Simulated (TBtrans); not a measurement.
# Eigenchannels: CO in line between two Bi chains

The transmission of CO in line between two Bi chains is taken apart here into eigenchannels, independent ways through the junction (LDA in SIESTA and TBtrans, DZP basis). They are numbered by size at each energy, so that one number can stand for different waves at different energies. The atoms stand where they were built, without relaxation. Spin–orbit coupling is left out, which changes the bands of Bi strongly. Both spins are treated alike.

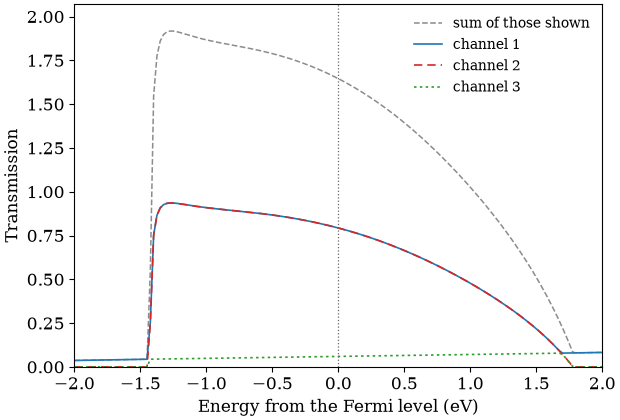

At the Fermi level channel 1, channel 2 and channel 3 pass 0.79, 0.79 and 0.06 of an electron wave for each spin. In this window channel 2 passes more than a tenth only between −1.43 and 1.65 eV. The leads are straight, evenly spaced chains, which a free chain of such atoms needn't be.

Unless a measurement is named, the values are calculated.

Measured cost: 2.2 s on 2 MPI ranks of Arm Neoverse V2, shared host (TBtrans, transmission, LDA, Bi10CO, 12 atoms, k-mesh 1×1×2, basis DZP, transverse mesh 1×1). The earlier runs whose files it reads are not counted.
